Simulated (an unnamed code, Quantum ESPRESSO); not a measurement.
# Quantum ESPRESSO and the unnamed code on the carriers of Rb3SeF (invented, antiperovskite type)

Aim: do two plane-wave programs agree on the gap, masses and deformation potentials of Rb3SeF (invented, antiperovskite type)?

Calculated with Quantum ESPRESSO 7.5 and the unnamed code; DFT PBEsol, scalar-relativistic, plane waves, GBRV ultrasoft pseudopotentials, in the first sound run; inputs show where later runs differ.

### 1. The structure

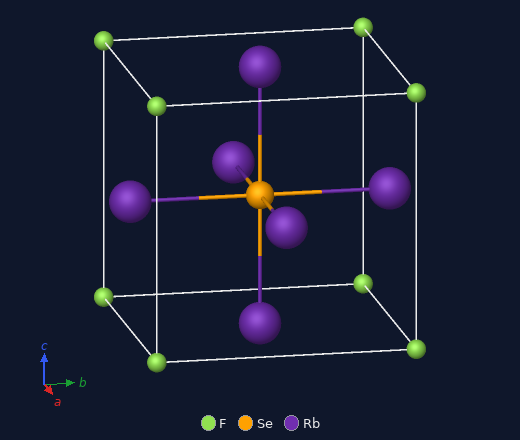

The cell as given, slightly off an axis (fluorine green, selenium orange, rubidium purple). Some periodic images of atoms are drawn too.

### 2. Ground state, Quantum ESPRESSO

The self-consistent density of the unstrained cell, on which its band runs build.

Input file scf.in:

```
 &control
    calculation='scf',
    prefix='x',
    outdir='./tmp',
    pseudo_dir='./pseudo',
    tprnfor=.true.,
    tstress=.true.,
 /
 &system
    ibrav=0,
    nat=5,
    ntyp=3,
    ecutwfc=45.0,
    ecutrho=270.0,
    occupations='fixed',
    nbnd=22,
 /
 &electrons
    conv_thr=1.0d-12,
    mixing_beta=0.7,
    electron_maxstep=100,
 /
ATOMIC_SPECIES
 F      18.9984  F.upf
 Se     78.9710  Se.upf
 Rb     85.4678  Rb.upf
CELL_PARAMETERS angstrom
     6.402488798    0.000000000    0.000000000
     0.000000000    6.402488798    0.000000000
     0.000000000    0.000000000    6.402488798
ATOMIC_POSITIONS crystal
 F      0.000000000   0.000000000   0.000000000
 Se     0.500000000   0.500000000   0.500000000
 Rb     0.500000000   0.500000000   0.000000000
 Rb     0.500000000   0.000000000   0.500000000
 Rb     0.000000000   0.500000000   0.500000000
K_POINTS automatic
 4 4 4 0 0 0
```

Launch:

```bash
$ OMP_NUM_THREADS=1 mpirun -n 4 pw.x -nk 4 -in scf.in > scf.out
```

The log of the run:

```text
Program PWSCF v.7.5

     This program is part of the open-source Quantum ESPRESSO suite
     for quantum simulation of materials; please cite
         "P. Giannozzi et al., J. Phys.:Condens. Matter 21 395502 (2009);
         "P. Giannozzi et al., J. Phys.:Condens. Matter 29 465901 (2017);
         "P. Giannozzi et al., J. Chem. Phys. 152 154105 (2020);
     in publications or presentations arising from this work. More details at

     Message from routine setup:
     using ibrav=0 with symmetry is DISCOURAGED, use correct ibrav instead

     G-vector sticks info
     --------------------
     sticks:   dense  smooth     PW     G-vecs:    dense   smooth      PW
     Sum        3149    2093    593               132931    72455   11019

     Using Slab Decomposition

     bravais-lattice index     =            0
     lattice parameter (alat)  =      12.0990  a.u.
     unit-cell volume          =    1771.1000 (a.u.)^3
     number of atoms/cell      =            5
     number of atomic types    =            3
     number of electrons       =        40.00
     number of Kohn-Sham states=           22
     kinetic-energy cutoff     =      45.0000  Ry
     charge density cutoff     =     270.0000  Ry
     scf convergence threshold =      1.0E-12
     mixing beta               =       0.7000
     number of iterations used =            8  plain     mixing
     Exchange-correlation= SLA  PW   PSX  PSC
                           (   1   4  10   8   0   0   0)

     celldm(1)=  12.098950  celldm(2)=   0.000000  celldm(3)=   0.000000
     celldm(4)=   0.000000  celldm(5)=   0.000000  celldm(6)=   0.000000

     crystal axes: (cart. coord. in units of alat)
               a(1) = (   1.000000   0.000000   0.000000 )
               a(2) = (   0.000000   1.000000   0.000000 )
               a(3) = (   0.000000   0.000000   1.000000 )

     reciprocal axes: (cart. coord. in units 2 pi/alat)
               b(1) = (  1.000000  0.000000  0.000000 )
               b(2) = (  0.000000  1.000000  0.000000 )
               b(3) = (  0.000000  0.000000  1.000000 )

     PseudoPot. # 1 for F  read from file:
     ./pseudo/F.upf
     Pseudo is Ultrasoft, Zval =  7.0
     Using radial grid of  799 points,  4 beta functions with:
                l(1) =   0
                l(2) =   0
                l(3) =   1
                l(4) =   1
     Q(r) pseudized with  8 coefficients,  rinner =    0.950   0.950   0.950

     PseudoPot. # 2 for Se read from file:
     ./pseudo/Se.upf
     Pseudo is Ultrasoft + core correction, Zval =  6.0
     Using radial grid of  877 points,  6 beta functions with:
                l(1) =   0
                l(2) =   0
                l(3) =   1
                l(4) =   1
                l(5) =   2
                l(6) =   2
     Q(r) pseudized with  8 coefficients,  rinner =    1.300   1.300   1.300
                                                       1.300   1.300

     PseudoPot. # 3 for Rb read from file:
     ./pseudo/Rb.upf
     Pseudo is Ultrasoft + core correction, Zval =  9.0
     Using radial grid of  881 points,  6 beta functions with:
                l(1) =   0
                l(2) =   0
                l(3) =   1
                l(4) =   1
                l(5) =   2
                l(6) =   2
     Q(r) pseudized with  8 coefficients,  rinner =    1.900   1.900   1.900
                                                       1.900   1.900

     atomic species   valence    mass     pseudopotential
     F                 7.00    18.99840     F ( 1.00)
     Se                6.00    78.97100     Se( 1.00)
     Rb                9.00    85.46780     Rb( 1.00)

     48 Sym. Ops., with inversion, found

   Cartesian axes

     site n.     atom                  positions (alat units)
         1        F      tau(   1) = (   0.0000000   0.0000000   0.0000000  )
         2        Se     tau(   2) = (   0.5000000   0.5000000   0.5000000  )
         3        Rb     tau(   3) = (   0.5000000   0.5000000   0.0000000  )
         4        Rb     tau(   4) = (   0.5000000   0.0000000   0.5000000  )
         5        Rb     tau(   5) = (   0.0000000   0.5000000   0.5000000  )

     number of k points=    10
                       cart. coord. in units 2pi/alat
        k(    1) = (   0.0000000   0.0000000   0.0000000), wk =   0.0312500
        k(    2) = (   0.0000000   0.0000000   0.2500000), wk =   0.1875000
        k(    3) = (   0.0000000   0.0000000  -0.5000000), wk =   0.0937500
        k(    4) = (   0.0000000   0.2500000   0.2500000), wk =   0.3750000
        k(    5) = (   0.0000000   0.2500000  -0.5000000), wk =   0.3750000
        k(    6) = (   0.0000000  -0.5000000  -0.5000000), wk =   0.0937500
        k(    7) = (   0.2500000   0.2500000   0.2500000), wk =   0.2500000
        k(    8) = (   0.2500000   0.2500000  -0.5000000), wk =   0.3750000
        k(    9) = (   0.2500000  -0.5000000  -0.5000000), wk =   0.1875000
        k(   10) = (  -0.5000000  -0.5000000  -0.5000000), wk =   0.0312500

     Dense  grid:   132931 G-vectors     FFT dimensions: (  64,  64,  64)

     Smooth grid:    72455 G-vectors     FFT dimensions: (  54,  54,  54)

     Initial potential from superposition of free atoms

     starting charge      38.4827, renormalised to      40.0000

     negative rho (up, down):  2.204E-01 0.000E+00
     Starting wfcs are   38 randomized atomic wfcs

     per-process dynamical memory:    96.9 Mb

     Self-consistent Calculation

     iteration #  1     ecut=    45.00 Ry     beta= 0.70
     Davidson diagonalization with overlap
     ethr =  1.00E-02,  avg # of iterations =  2.0

     negative rho (up, down):  2.091E-01 0.000E+00

     total energy              =    -251.26499970 Ry
     estimated scf accuracy    <       0.57534842 Ry

     iteration #  2     ecut=    45.00 Ry     beta= 0.70
     Davidson diagonalization with overlap
     ethr =  1.44E-03,  avg # of iterations =  3.0

     negative rho (up, down):  2.119E-01 0.000E+00

     total energy              =    -251.38203929 Ry
     estimated scf accuracy    <       0.35090707 Ry

     iteration #  3     ecut=    45.00 Ry     beta= 0.70
     Davidson diagonalization with overlap
     ethr =  8.77E-04,  avg # of iterations =  2.0

     negative rho (up, down):  2.132E-01 0.000E+00

     total energy              =    -251.46304498 Ry
     estimated scf accuracy    <       0.02712725 Ry

     iteration #  4     ecut=    45.00 Ry     beta= 0.70
     Davidson diagonalization with overlap
     ethr =  6.78E-05,  avg # of iterations =  2.8

     negative rho (up, down):  2.135E-01 0.000E+00

     total energy              =    -251.46817621 Ry
     estimated scf accuracy    <       0.00960578 Ry

     iteration #  5     ecut=    45.00 Ry     beta= 0.70
     Davidson diagonalization with overlap
     ethr =  2.40E-05,  avg # of iterations =  3.0

     negative rho (up, down):  2.133E-01 0.000E+00

     total energy              =    -251.47007656 Ry
     estimated scf accuracy    <       0.00059617 Ry

     iteration #  6     ecut=    45.00 Ry     beta= 0.70
     Davidson diagonalization with overlap
     ethr =  1.49E-06,  avg # of iterations =  3.8

     negative rho (up, down):  2.132E-01 0.000E+00

     total energy              =    -251.47022526 Ry
     estimated scf accuracy    <       0.00002881 Ry

     iteration #  7     ecut=    45.00 Ry     beta= 0.70
     Davidson diagonalization with overlap
     ethr =  7.20E-08,  avg # of iterations =  4.5

     negative rho (up, down):  2.131E-01 0.000E+00

     total energy              =    -251.47023579 Ry
     estimated scf accuracy    <       0.00000007 Ry

     iteration #  8     ecut=    45.00 Ry     beta= 0.70
     Davidson diagonalization with overlap
     ethr =  1.83E-10,  avg # of iterations =  6.4

     negative rho (up, down):  2.130E-01 0.000E+00

     total energy              =    -251.47023607 Ry
     estimated scf accuracy    <       0.00000013 Ry

     iteration #  9     ecut=    45.00 Ry     beta= 0.70
     Davidson diagonalization with overlap
     ethr =  1.83E-10,  avg # of iterations =  3.9

     negative rho (up, down):  2.130E-01 0.000E+00

     total energy              =    -251.47023611 Ry
     estimated scf accuracy    <       0.00000001 Ry

     iteration # 10     ecut=    45.00 Ry     beta= 0.70
     Davidson diagonalization with overlap
     ethr =  3.15E-11,  avg # of iterations =  2.0

     negative rho (up, down):  2.130E-01 0.000E+00

     total energy              =    -251.47023611 Ry
     estimated scf accuracy    <          2.2E-11 Ry

     iteration # 11     ecut=    45.00 Ry     beta= 0.70
     Davidson diagonalization with overlap
     ethr =  1.00E-13,  avg # of iterations =  8.9

     negative rho (up, down):  2.130E-01 0.000E+00

     total energy              =    -251.47023611 Ry
     estimated scf accuracy    <          6.6E-11 Ry

     iteration # 12     ecut=    45.00 Ry     beta= 0.70
     Davidson diagonalization with overlap
     ethr =  1.00E-13,  avg # of iterations =  3.0

     negative rho (up, down):  2.130E-01 0.000E+00

     total energy              =    -251.47023611 Ry
     estimated scf accuracy    <          6.9E-12 Ry

     iteration # 13     ecut=    45.00 Ry     beta= 0.70
     Davidson diagonalization with overlap
     ethr =  1.00E-13,  avg # of iterations =  2.0

     negative rho (up, down):  2.130E-01 0.000E+00

     End of self-consistent calculation

          k = 0.0000 0.0000 0.0000 (  9045 PWs)   bands (ev):

   -25.7587 -25.7389 -25.7389 -17.8123 -10.0028 -10.0028 -10.0028  -9.9174
    -9.9174  -9.9174  -9.7495  -9.7495  -9.7495  -9.4124   0.3745   0.3745
     0.3745   1.0012   1.0012   1.0012   2.5936   4.8890

          k = 0.0000 0.0000 0.2500 (  8986 PWs)   bands (ev):

   -25.7562 -25.7414 -25.7389 -17.8123 -10.1289  -9.9877  -9.9877  -9.9351
    -9.9225  -9.9225  -9.9188  -9.7599  -9.7599  -9.0241   0.3463   0.3746
     0.3746   0.5210   0.9562   0.9562   2.9901   4.7193

          k = 0.0000 0.0000-0.5000 (  9026 PWs)   bands (ev):

   -25.7521 -25.7453 -25.7389 -17.8123 -10.2753  -9.9663  -9.9663  -9.9540
    -9.9332  -9.9332  -9.9202  -9.7709  -9.7709  -8.7785   0.1188   0.3264
     0.3748   0.3748   0.9129   0.9129   3.7044   4.0282

          k = 0.0000 0.2500 0.2500 (  9036 PWs)   bands (ev):

   -25.7539 -25.7421 -25.7403 -17.8123 -10.3160  -9.9729  -9.9728  -9.9560
    -9.9301  -9.9252  -9.8956  -9.7723  -9.7197  -8.8103   0.3196   0.3373
     0.3740   0.4864   0.5388   0.9135   3.3502   4.9077

          k = 0.0000 0.2500-0.5000 (  9070 PWs)   bands (ev):

   -25.7501 -25.7453 -25.7408 -17.8123 -10.4437  -9.9897  -9.9514  -9.9425
    -9.9370  -9.9330  -9.8804  -9.7862  -9.7090  -8.6180   0.0666   0.2891
     0.3735   0.3839   0.5013   0.8725   4.0821   4.2344

          k = 0.0000-0.5000-0.5000 (  9076 PWs)   bands (ev):

   -25.7455 -25.7453 -25.7453 -17.8123 -10.5625 -10.0103  -9.9371  -9.9371
    -9.9329  -9.9329  -9.8594  -9.8051  -9.6728  -8.4594   0.0208   0.0208
     0.3722   0.3873   0.3873   0.8337   4.8236   4.8236

          k = 0.2500 0.2500 0.2500 (  9033 PWs)   bands (ev):

   -25.7520 -25.7421 -25.7421 -17.8123 -10.4667  -9.9785  -9.9735  -9.9735
    -9.9100  -9.9100  -9.8885  -9.7251  -9.7251  -8.6422   0.3076   0.3346
     0.3346   0.4779   0.4871   0.4871   3.6833   5.1430

          k = 0.2500 0.2500-0.5000 (  9010 PWs)   bands (ev):

   -25.7487 -25.7453 -25.7421 -17.8123 -10.5790  -9.9927  -9.9843  -9.9744
    -9.9052  -9.8856  -9.8772  -9.7311  -9.7036  -8.4785   0.0355   0.2845
     0.3674   0.3804   0.4189   0.4725   4.4222   4.4328

          k = 0.2500-0.5000-0.5000 (  9012 PWs)   bands (ev):

   -25.7454 -25.7453 -25.7453 -17.8123 -10.6837 -10.0103  -9.9883  -9.9883
    -9.8815  -9.8815  -9.8594  -9.7264  -9.6727  -8.3365   0.0045   0.0045
     0.3664   0.3724   0.3724   0.3782   4.8232   5.0293

          k =-0.5000-0.5000-0.5000 (  9104 PWs)   bands (ev):

   -25.7453 -25.7453 -25.7453 -17.8122 -10.7810 -10.0103 -10.0103 -10.0103
    -9.8593  -9.8593  -9.8593  -9.6726  -9.6726  -8.2088  -0.0136  -0.0136
    -0.0136   0.3606   0.3606   0.3606   5.0089   5.5445

     highest occupied, lowest unoccupied level (ev):     1.0012    2.5936

!    total energy              =    -251.47023611 Ry
     estimated scf accuracy    <          2.3E-13 Ry

     The total energy is the sum of the following terms:
     one-electron contribution =    -115.59083281 Ry
     hartree contribution      =      68.46657050 Ry
     xc contribution           =     -77.69227069 Ry
     ewald contribution        =    -126.65370311 Ry

     convergence has been achieved in  13 iterations

     negative rho (up, down):  2.130E-01 0.000E+00

     Forces acting on atoms (cartesian axes, Ry/au):

     atom    1 type  1   force =     0.00000000    0.00000000    0.00000000
     atom    2 type  2   force =     0.00000000    0.00000000    0.00000000
     atom    3 type  3   force =     0.00000000    0.00000000    0.00000000
     atom    4 type  3   force =     0.00000000    0.00000000    0.00000000
     atom    5 type  3   force =     0.00000000    0.00000000    0.00000000

     Total force =     0.000000     Total SCF correction =     0.000000

     Computing stress (Cartesian axis) and pressure

     negative rho (up, down):  2.130E-01 0.000E+00
          total   stress  (Ry/bohr**3)                   (kbar)     P=        0.00
   0.00000003   0.00000000   0.00000000            0.00        0.00        0.00
   0.00000000   0.00000003   0.00000000            0.00        0.00        0.00
   0.00000000   0.00000000   0.00000003            0.00        0.00        0.00

     Writing all to output data dir ./tmp/x.save/ :
     XML data file, charge density, pseudopotentials, collected wavefunctions

   JOB DONE.
```

Run time: 25 s. Hardware: 4 MPI ranks of Arm Neoverse V2, shared host; peak memory 0.25 GiB.

Numbers from this step:

```
free energy                  : -3421.4269 eV
energy per atom              : -684.2854 eV
volume per atom              : 52.49 Å³
pressure                     : 0 GPa
gap on the ground-state mesh : 1.592 eV
```

At this level the gap is 1.59 eV on the k-mesh of the self-consistent run, which can miss the band edges.

(Part 1 of 5 ends here.)

[Launcher and loader lines and one remark on files are left out of these logs.]

[Logs are printed without paths, hosts, clocks, repeated set-up lines and the standing remarks that a program may print on its own settings, such as how far it seeks lower states.]

[Hosts, paths, dates, database ids (printed as entryN), source tags and the programs' standing remarks are cut or masked in the printed files.]
